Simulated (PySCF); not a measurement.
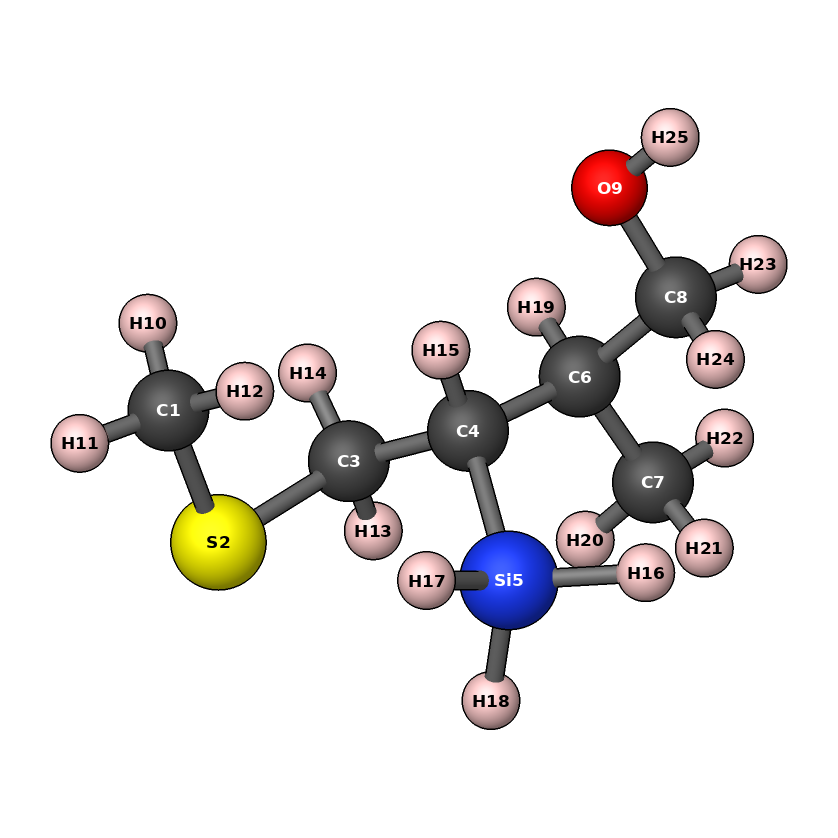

Computed geometry: GFN2-xTB optimisation. No frequency run is at hand to confirm it as a minimum. Method: GIAO PBE0/pcSseg-1 NMR shielding, non-relativistic, gas phase (PySCF 2.14.0). Principal shieldings σ11 ≤ σ22 ≤ σ33, span Ω = σ33 − σ11, skew κ = 3(σiso − σ22)/Ω.

### Which C atom has the most anisotropic shielding?

C8, with a span of 61 ppm.

Give the shielding tensors of the C atoms.

```json
{"atom": "C1", "σ11": "149.1", "σ22": "166.4", "σ33": "187.3", "σiso": "167.6", "Ω": "38.1", "κ": "0.09"}
{"atom": "C3", "σ11": "126.1", "σ22": "147.6", "σ33": "159.8", "σiso": "144.5", "Ω": "33.7", "κ": "−0.27"}
{"atom": "C4", "σ11": "129.5", "σ22": "176.3", "σ33": "181.6", "σiso": "162.5", "Ω": "52.1", "κ": "−0.80"}
{"atom": "C6", "σ11": "136.2", "σ22": "143.5", "σ33": "155.4", "σiso": "145.1", "Ω": "19.2", "κ": "0.24"}
{"atom": "C7", "σ11": "158.7", "σ22": "171.4", "σ33": "187.6", "σiso": "172.5", "Ω": "28.9", "κ": "0.12"}
{"atom": "C8", "σ11": "90.0", "σ22": "105.2", "σ33": "150.6", "σiso": "115.3", "Ω": "60.6", "κ": "0.50"}
```

Shieldings and span in ppm.

The geometry is semi-empirical. Around Si such bond lengths and angles can be off by a tenth of an ångström or more and by several degrees, and values that hang on the shape move with them.

Run time: the PBE0/pcSseg-1 NMR shielding run behind this (25 atoms in its input) took 64 s of wall time on one thread of Arm Neoverse V1, with a peak memory of 1.2 GiB. The host was shared with other jobs, which can slow a run.
